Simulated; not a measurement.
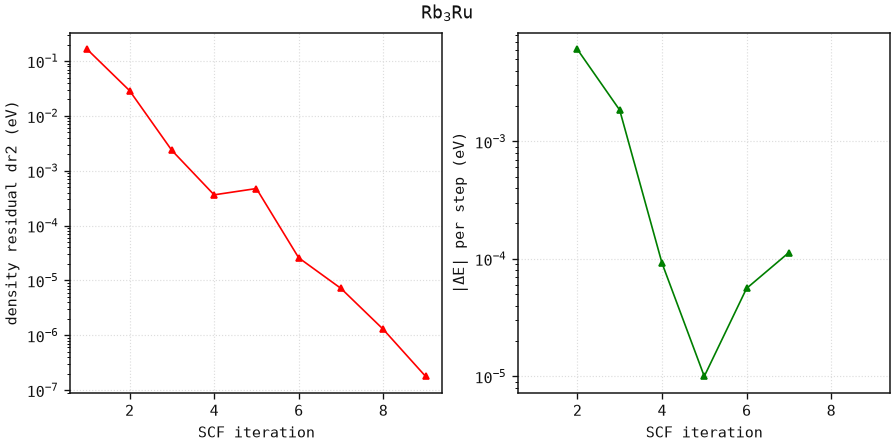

The plot shows the SCF iterations of a calculation: density residual dr2, step-to-step change of the Harris–Foulkes energy. Energy differences below 3 × 10⁻⁶ eV aren't drawn. The starting density is a sum of atomic densities corrected by a trained network.

Rb3Ru (4 atoms in the cell), run with an electronic-structure code.

```
crystal:
  lattice:
    - [-3.0792098556, 3.0792098556, 4.3946827014]
    - [3.0792098556, -3.0792098556, 4.3946827014]
    - [3.0792098556, 3.0792098556, -4.3946827014]
  atoms:
    - { symbol: Rb, position: [0.5, 0.5, 0.0] }
    - { symbol: Rb, position: [0.25, 0.75, 0.5] }
    - { symbol: Rb, position: [0.75, 0.25, 0.5] }
    - { symbol: Ru, position: [0.0, 0.0, 0.0] }
  symmetry: { detect: false }
basis:
  ecutwfc: 420
kpoints:
  mp_grid: { grid: [10, 10, 10], shift: [0.5, 0.5, 0.5] }
hamiltonian:
  xc: pbe
scf:
  occupations: { method: gaussian, width: 0.1 }
output:
  forces: true
  eigenvalues: true
  stress: true
```

Launched with:
```bash
dft run input.yaml --threads 1 --pin off --max-ram 2560MiB --backend cpu --events-out ev --progress --plain --runs-dir out
```

Question: Did the calculation converge?

Answer: It did not finish: the time limit cut it off after 9 iterations. The residual is still falling at the last step (down to 1.8 × 10⁻⁷).

Question: What is the residual at the start and at the end?

Answer: It starts near 0.2 and ends near 2 × 10⁻⁷ eV.

The run behind this (4 atoms in its input) was stopped at its time limit after 2.4 min of wall time on one thread of Intel Xeon Platinum 8259CL (Skylake/Cascade Lake), with a peak memory of 1.6 GiB. The host was shared with other jobs. The program was a development build.
